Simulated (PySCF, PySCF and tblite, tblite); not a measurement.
# C3H9BF2O: a path driven as pyramidal inversion, and NMR exchange

Aim: the barrier and rate of pyramidal inversion in C3H9BF2O (`[BH3-][O+](C)CC(F)F`), and what it does to NMR lines.

Programs: PySCF 2.14.0 with density-fitted response routines of our own, and tblite 0.8.0. All values are computed, except where a source is named. Atoms count from 0 throughout.

## 1. The molecule as given

16 atoms, charge 0, multiplicity 1; geometry from: force field or distance geometry start.

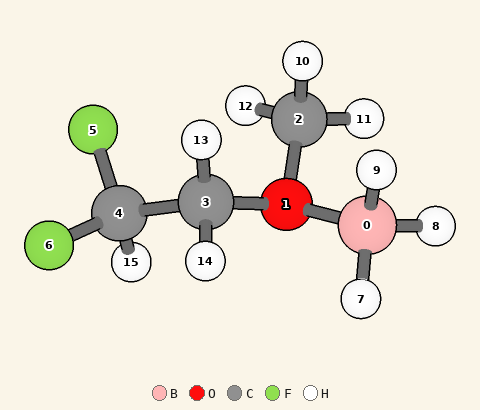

The starting geometry (boron pink, oxygen red, carbon grey, fluorine green, hydrogen white), atoms numbered.

## 2. GFN2-xTB relaxation, start minimum

The job: settings as JSON, then the geometry in Å.

```
{"job": {"xc": "GFN2-xTB", "basis": "xTB", "kind": "relax"}, "charge": 0, "multiplicity": 1}
B     -1.526400    -1.073200     0.204200
O     -0.365100    -0.164600     0.466000
C     -0.805000     1.179000     0.439500
C      0.641700    -0.376100    -0.535600
C      2.009400     0.150700    -0.073900
F      2.107100     1.506700    -0.342700
F      3.016900    -0.496600    -0.776400
H     -1.200700    -2.209000     0.306300
H     -2.387700    -0.898200     1.018100
H     -1.991700    -0.887900    -0.882300
H     -1.183300     1.489100    -0.573900
H     -1.631300     1.352300     1.179900
H     -0.010500     1.874700     0.760400
H      0.371900     0.055800    -1.518500
H      0.795900    -1.467500    -0.700100
H      2.151400    -0.026200     1.017500
```

Run with:

```
OMP_NUM_THREADS=1 python ens_run.py task.json out
```

One launch serves the whole session.

Log:

```text
step      E/eV     max force
  0    -700.74482    2.508
  1    -700.94547    1.435
  2    -701.04418    0.535
  3    -701.07191    0.366
  4    -701.09487    0.291
  5    -701.10293    0.180
  6    -701.10708    0.178
  7    -701.11000    0.161
  8    -701.11305    0.176
  9    -701.11540    0.122
 10    -701.11663    0.064
 11    -701.11729    0.060
 12    -701.11801    0.078
 13    -701.11896    0.102
 14    -701.11991    0.093
 15    -701.12059    0.068
 16    -701.12095    0.045
 17    -701.12114    0.027
 18    -701.12122    0.021
 19    -701.12126    0.014
 20    -701.12130    0.017
 21    -701.12134    0.019
 22    -701.12139    0.019
 23    -701.12145    0.020
 24    -701.12150    0.021
 25    -701.12157    0.020
 26    -701.12163    0.020
 27    -701.12170    0.024
 28    -701.12176    0.028
 29    -701.12184    0.029
 30    -701.12194    0.026
 31    -701.12203    0.022
 32    -701.12211    0.021
 33    -701.12217    0.025
 34    -701.12224    0.024
 35    -701.12230    0.016
 36    -701.12234    0.016
 37    -701.12238    0.017
 38    -701.12242    0.018
 39    -701.12248    0.018
 40    -701.12253    0.017
 41    -701.12257    0.017
 42    -701.12261    0.017
 43    -701.12264    0.017
 44    -701.12268    0.014
 45    -701.12270    0.013
 46    -701.12273    0.013
 47    -701.12275    0.014
 48    -701.12277    0.012
 49    -701.12279    0.009
 50    -701.12280    0.007
 51    -701.12281    0.008
 52    -701.12282    0.008
 53    -701.12282    0.005
 54    -701.12283    0.004
 55    -701.12283    0.004
 56    -701.12283    0.005
 57    -701.12284    0.006
 58    -701.12284    0.006
 59    -701.12285    0.005
 60    -701.12285    0.004
 61    -701.12285    0.004
 62    -701.12286    0.004
 63    -701.12286    0.004
 64    -701.12286    0.002
```

The energy fell by 0.378 eV, and the atoms moved 0.08 Å (root mean square).

## 3. Relaxed scan, inversion

The job: settings as JSON, then the geometry in Å.

```
{"job": {"xc": "GFN2-xTB", "basis": "xTB", "coordinate": [["t", [3, 0, 2, 1], 0.3333333333333333], ["t", [0, 2, 3, 1], 0.3333333333333333], ["t", [2, 3, 0, 1], 0.3333333333333333]], "kind": "drive"}, "charge": 0, "multiplicity": 1}
B     -1.649739    -1.173733     0.171649
O     -0.358491    -0.127646     0.407582
C     -0.792534     1.225385     0.445867
C      0.654842    -0.358815    -0.546305
C      2.013178     0.162110    -0.067342
F      2.188566     1.469770    -0.384279
F      3.007193    -0.507559    -0.688442
H     -1.155011    -2.244461     0.280266
H     -2.394618    -0.899355     1.047618
H     -2.062605    -0.935320    -0.917264
H     -1.233159     1.522059    -0.510170
H     -1.553310     1.285259     1.220337
H      0.038836     1.888410     0.691600
H      0.406894     0.090292    -1.517111
H      0.733152    -1.442024    -0.665663
H      2.149208     0.054574     1.020246
```

Log:

```text
point  coordinate     E/eV
  0    -24.800     -701.09048
  1    -16.900     -701.02911
  2     -8.500     -700.97850
  3     -0.100     -700.95632
  4      8.600     -700.98842
  5     16.600     -701.03498
  6     24.000     -701.07335
  7     30.800     -701.14173
```

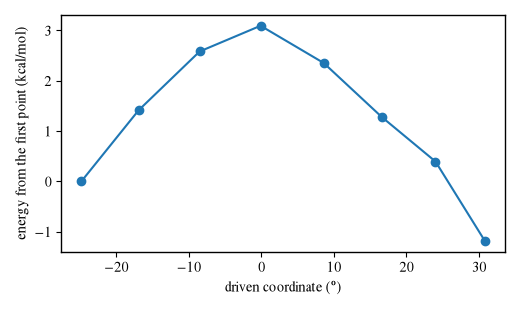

Energy along the scan.

## 4. Nudged elastic band, leg 1

Changed since step 3:

```diff
@@ -1,2 +1,2 @@
-{"job": {"xc": "GFN2-xTB", "basis": "xTB", "coordinate": [["t", [3, 0, 2, 1], 0.3333333333333333], ["t", [0, 2, 3, 1], 0.3333333333333333], ["t", [2, 3, 0, 1], 0.3333333333333333]], "kind": "drive"}, "charge": 0, "multiplicity": 1}
+{"job": {"xc": "GFN2-xTB", "basis": "xTB", "kind": "neb"}, "charge": 0, "multiplicity": 1}
 B     -1.649739    -1.173733     0.171649
```

Log:

```text
image   E - E0 / eV
  0       0.0000
  1       0.0384
  2       0.1439
  3       0.0961
  4       0.0494
  5       0.0016
  6      -0.0308
```

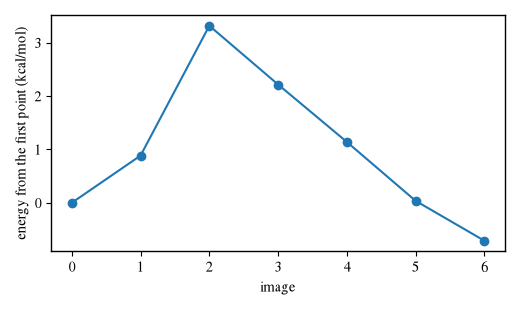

Energy along the band.

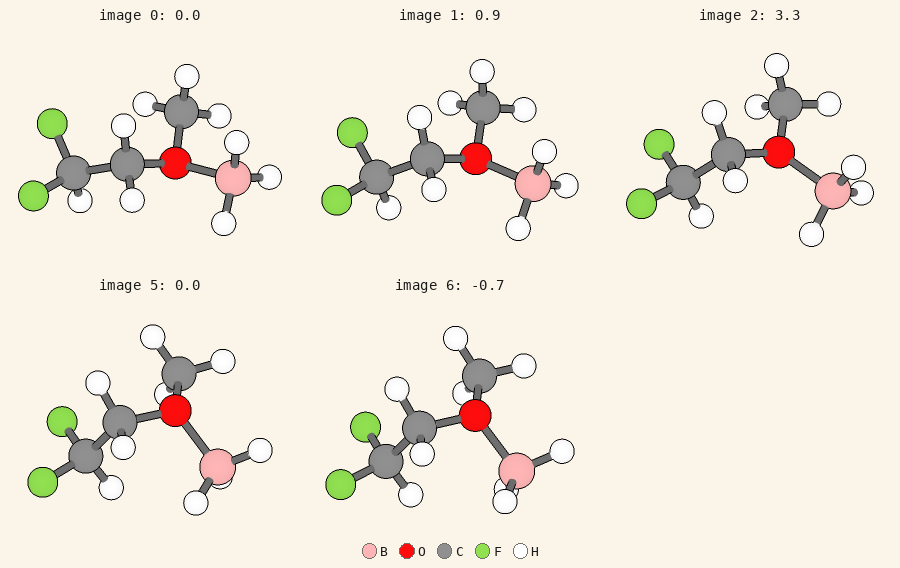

Images along the band, with energies in kcal/mol.

## 5. Saddle search, leg 1

The job: settings as JSON, then the geometry in Å.

```
{"job": {"xc": "GFN2-xTB", "basis": "xTB", "kind": "saddle"}, "charge": 0, "multiplicity": 1}
B     -1.472888    -1.269763     0.420375
O     -0.472954     0.013730     0.071755
C     -0.881374     1.355978     0.247390
C      0.612797    -0.176236    -0.796930
C      1.917672    -0.038396    -0.003192
F      2.275723     1.265357     0.115804
F      2.938960    -0.656210    -0.629606
H     -0.704594    -2.160694     0.570684
H     -2.001972    -0.927812     1.421655
H     -2.197571    -1.396064    -0.509061
H     -1.013694     1.861652    -0.714042
H     -1.829196     1.331788     0.777997
H     -0.138896     1.898272     0.840653
H      0.601979     0.546258    -1.624648
H      0.553932    -1.190005    -1.198417
H      1.812077    -0.457853     1.009584
```

Log:

```text
step      E/eV     max force
  0    -700.97899   0.0618
  1    -700.96964   0.0989
  2    -700.96270   0.1424
  3    -700.96430   0.2727
  4    -700.96600   0.0821
  5    -700.96701   0.0997
  6    -700.96840   0.0432
  7    -700.96893   0.0958
  8    -700.96891   0.0201
  9    -700.96939   0.0344
 10    -700.96983   0.0400
 11    -700.97023   0.0303
 12    -700.97046   0.0341
 13    -700.97057   0.0095
 14    -700.97061   0.0094
 15    -700.97061   0.0010
lowest wavenumbers (cm-1): -196.4 44.2 79.4 85.8 160.5 215.2
```

Point group C1; 1 imaginary mode, 196i cm⁻¹, carried by O1, B0, C2, H10. Steps downhill from it reached both ends.

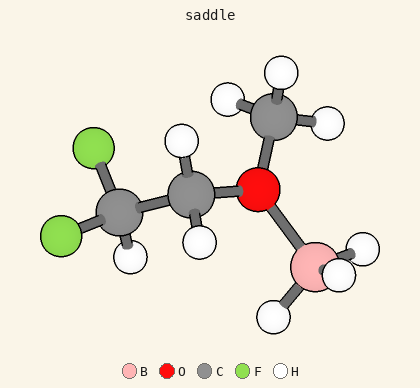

The saddle point.

## 6. Shieldings, start: BP86/pcSseg-1

The job: settings as JSON, then the geometry in Å.

```
{"job": {"kind": "nmr", "xc": "BP86", "basis": "pcSseg-1", "pop": false}, "charge": 0, "multiplicity": 1}
B     -1.649739    -1.173733     0.171649
O     -0.358491    -0.127646     0.407582
C     -0.792534     1.225385     0.445867
C      0.654842    -0.358815    -0.546305
C      2.013178     0.162110    -0.067342
F      2.188566     1.469770    -0.384279
F      3.007193    -0.507559    -0.688442
H     -1.155011    -2.244461     0.280266
H     -2.394618    -0.899355     1.047618
H     -2.062605    -0.935320    -0.917264
H     -1.233159     1.522059    -0.510170
H     -1.553310     1.285259     1.220337
H      0.038836     1.888410     0.691600
H      0.406894     0.090292    -1.517111
H      0.733152    -1.442024    -0.665663
H      2.149208     0.054574     1.020246
```

Log:

```text
coarse grid: 13184 points
cycle   1  E = -419.2012428325  dE =  6.095e-01  |g| = 7.747e-01  |ddm| = 3.265e+00
cycle   2  E = -419.0030328912  dE =  1.982e-01  |g| = 1.372e+00  |ddm| = 1.457e+00
cycle   3  E = -419.3114561150  dE = -3.084e-01  |g| = 1.437e-01  |ddm| = 8.962e-01
cycle   4  E = -419.3158069180  dE = -4.351e-03  |g| = 4.708e-02  |ddm| = 1.425e-01
cycle   5  E = -419.3162894093  dE = -4.825e-04  |g| = 1.534e-02  |ddm| = 3.834e-02
cycle   6  E = -419.3163193160  dE = -2.991e-05  |g| = 6.700e-03  |ddm| = 1.264e-02
cycle   7  E = -419.3163285317  dE = -9.216e-06  |g| = 1.154e-03  |ddm| = 5.826e-03
final grid: 127600 points
cycle   8  E = -419.4054905973  dE = -7.539e-05  |g| = 1.225e-02  |ddm| = 3.307e-02
cycle   9  E = -419.4054239941  dE =  6.660e-05  |g| = 2.322e-02  |ddm| = 1.785e-02
cycle  10  E = -419.4055168816  dE = -9.289e-05  |g| = 2.272e-03  |ddm| = 1.209e-02
cycle  11  E = -419.4055181385  dE = -1.257e-06  |g| = 3.718e-04  |ddm| = 2.326e-03
cycle  12  E = -419.4055181692  dE = -3.072e-08  |g| = 1.794e-04  |ddm| = 3.932e-04
cycle  13  E = -419.4055181746  dE = -5.326e-09  |g| = 3.176e-05  |ddm| = 1.287e-04
cycle  14  E = -419.4055181747  dE = -1.525e-10  |g| = 1.384e-05  |ddm| = 3.004e-05
converged SCF energy = -419.4055181747

GIAO shielding tensors (ppm)
atom      isotropic    diamagn.    paramagn.     s11        s22        s33       span
  0 B       89.328     191.160    -101.833     50.448     66.534    151.001    100.553
  1 O      303.118     397.230     -94.112    274.359    299.415    335.581     61.222
  2 C      112.578     248.435    -135.857     75.909     83.408    178.418    102.509
  3 C       96.552     250.921    -154.369     71.541     76.420    141.693     70.152
  4 C       54.537     242.526    -187.989     36.811     57.843     68.957     32.147
  5 F      283.715     473.156    -189.441    193.426    304.588    353.130    159.705
  6 F      294.766     467.428    -172.662    180.563    304.046    399.690    219.127
  7 H       28.290      31.448      -3.158     24.734     25.898     34.239      9.505
  8 H       28.319      31.372      -3.052     24.771     26.157     34.031      9.261
  9 H       28.221      31.398      -3.177     23.466     26.861     34.337     10.872
 10 H       28.309      30.536      -2.228     25.148     26.640     33.137      7.989
 11 H       27.599      29.916      -2.317     24.025     25.674     33.098      9.073
 12 H       27.760      30.692      -2.932     22.988     27.251     33.040     10.052
 13 H       28.045      31.426      -3.381     25.109     28.251     30.774      5.666
 14 H       27.097      31.005      -3.908     22.301     28.179     30.810      8.509
 15 H       25.147      28.883      -3.736     23.280     25.028     27.131      3.851
```

It took 25 s on 1 thread of AMD EPYC 7B13, shared host; peak memory 0.64 GiB.

This run: HOMO -6.97 eV, LUMO -0.37 eV; dipole 3.11 D.

(Continued in part 2 of 2.)
